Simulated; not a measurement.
## LiWSe₂: geometry relaxation (part 1 of 3)

System: LiWSe₂ (slab, 4 atoms in the cell).
Method: DFT PBE+D3(BJ), scalar-relativistic, plane waves, PAW, PAW set soft_1, spin-polarised.

The input holds or restrains some coordinates. Forces given for the steps count only the free coordinates. Figures and captions count atoms from 1; the log counts them from 0 in places.

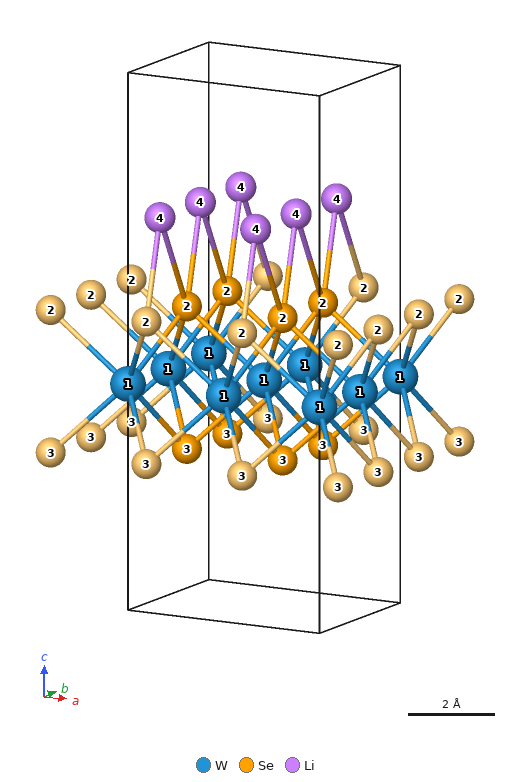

The input geometry (ball-and-stick view of the 2 × 2 repeat of the cell, with the vacuum cut short, seen slightly off an axis; neighbours outside the cell are drawn fainter; atoms are numbered from 1 in the order of the input). An atom can appear more than once, as a periodic image.

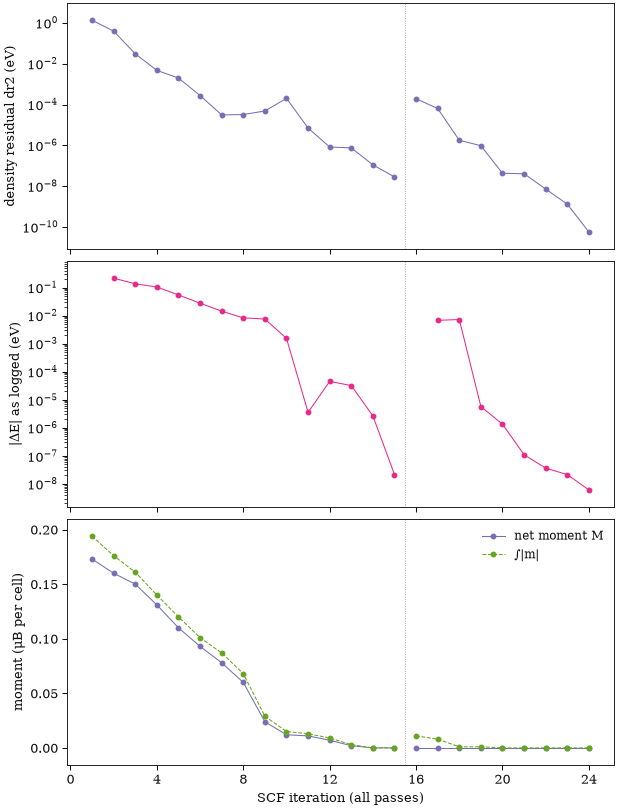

Convergence of the self-consistent field: density residual dr2, size of the energy change and magnetic moment against the SCF iteration. The dotted lines part the SCF passes of the relaxation: geometry steps, rejected trials and re-solves on a re-selected basis. The passes take 15 and 9 iterations. The net moment goes from 0.2 to 0.0 μB per cell, and ∫|m| falls to zero.

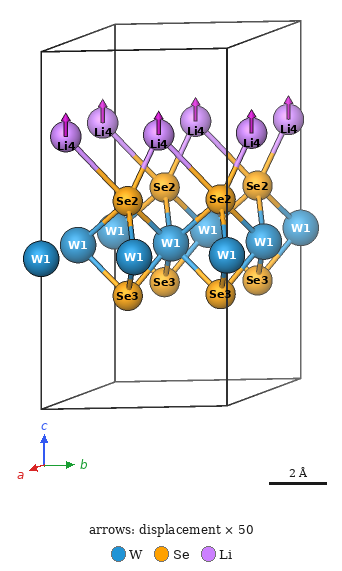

The starting structure with the displacements as pink arrows, magnified 50 times (ball-and-stick view of the 2 × 2 repeat of the cell, with the vacuum cut short, seen slightly off an axis). The energy falls by 0.4 meV per cell of the calculation in 1 geometry step. Largest force component: 0.033 eV/Å at the start, 0.015 eV/Å at the end. The largest move is that of Li4, 0.017 Å. W and Se stay in place. The lattice vectors keep their values. Distances before and after: Se2–Li4 2.581 → 2.597 Å. (Atoms are counted from 1 in the order of the input.)

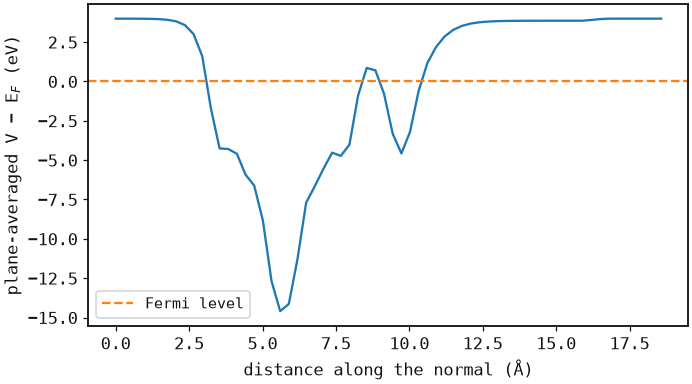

Plane average of the electrostatic potential energy of an electron across the cell, from the Fermi level. The vacuum level lies 3.86 eV above the Fermi level on the upper side and 3.99 eV on the lower.

The input and output of the run follow.

## The input
```yaml
crystal:
  lattice:
    - [3.2857532504, 0.0, 0.0]
    - [-1.6428766252, 2.8455457854, 0.0]
    - [0.0, 0.0, 18.868709536]
  atoms:
    - { symbol: W, position: [0.0, 0.0, 0.3012582687] }
    - { symbol: Se, position: [0.3333333333, 0.6666666667, 0.3905253574] }
    - { symbol: Se, position: [0.3333333333, 0.6666666667, 0.21199118] }
    - { symbol: Li, position: [0.3333333333, 1.0, 0.5143881481], spin: 1.0 }
basis:
  ecutwfc: 420
kpoints:
  mp_grid: { grid: [9, 9, 1] }
hamiltonian:
  xc: pbe
  pseudopotentials: { kind: paw, paw: { folder: soft_1 } }
  dispersion: d3bj
scf:
  occupations: { method: gaussian, width: 0.05 }
output:
  forces: true
  eigenvalues: true
  populations: true
magnetization:
  spin_polarized: true
relax:
  adjacent_minimum: "off"
  f_tol: 0.025
  max_steps: 16
  constraints: [{ sites: [0, 1, 2] }, { sites: [3], fix: xy }]
efield:
  axis: 3
  dipole_correction: true
  ramp_width: 0.04
```

Command:
```bash
dft run input.yaml --threads 1 --pin off --max-ram 3072MiB --backend cpu --events-out ev --progress --plain --runs-dir out
```

## The program's output
```
Engine: dft, aarch64-unknown-linux-gnu
Pseudopotentials: kind: paw
Pseudopotential: W, paw, valence charge 14, recommended cutoff 420 eV (normal), [file]
Pseudopotential: Se, paw, valence charge 16, recommended cutoff 420 eV (normal), [file]
Pseudopotential: Li, paw, valence charge 3, recommended cutoff 420 eV (normal), [file]
Functional definition: PBE
  parameter kappa = 0.804
  parameter beta = 0.06672455060314922
  exchange = pbe_x(kappa = kappa, mu = beta*pi^2/3)
  correlation = pbe_c(beta = beta)
Crystal: 4 atoms, lattice volume = 176.418 Å³
Basis set: ecut = 420 eV, 3519 PW (Γ), exchange–correlation on 48×48×256 points (8 copies of the dense FFT grid, shifted against one another)
Bands: 30, of which v1, the nominal top of the filled ones, is band 25 counted from 1 (24 counted from 0)
Symmetry: 1 space group operations
k-points: 41 of 81 (time reversal used)
Non-local potential: W, projectors of the file, l = 0: 3, l = 1: 2, l = 2: 2, l = 3: 1
Non-local potential: Se, projectors of the file, l = 0: 2, l = 1: 2, l = 2: 3, l = 3: 1
Non-local potential: Li, projectors of the file, l = 0: 3, l = 1: 2, l = 2: 1
PAW form: soft (Blöchl's): semilocal exchange-correlation on the pseudo side does not see the compensation charge
PAW one-centre angular grid: W, 590 points (default); XC on 64 Gauss nodes
PAW one-centre angular grid: Se, 590 points (default); XC on 64 Gauss nodes
PAW one-centre angular grid: Li, 110 points (default); XC on 96 Gauss nodes
Initial density: superposition of atomic densities (neutral atoms: chi_scale 0, normalization atom)
Starting moments: Σ|m| = 1 μB on 1 of 4 sites
Initial wavefunctions: pseudopotential atomic-orbital guess
Functional: x = pbe(κ = 0.804, μ = 0.2195149727645171), c = pbe(β = 0.06672455060314922)
iter 1 solved again at ethr=2.68e-3 eV; its pass at ethr=3.10e-3 eV (dr2=1.31e0 eV) is discarded
```

The PBE+D3(BJ) relaxation behind this (4 atoms in its input) took 2 min on one thread of Arm Neoverse V2, with a peak memory of 0.64 GiB. The host was shared, and the program was a development build.
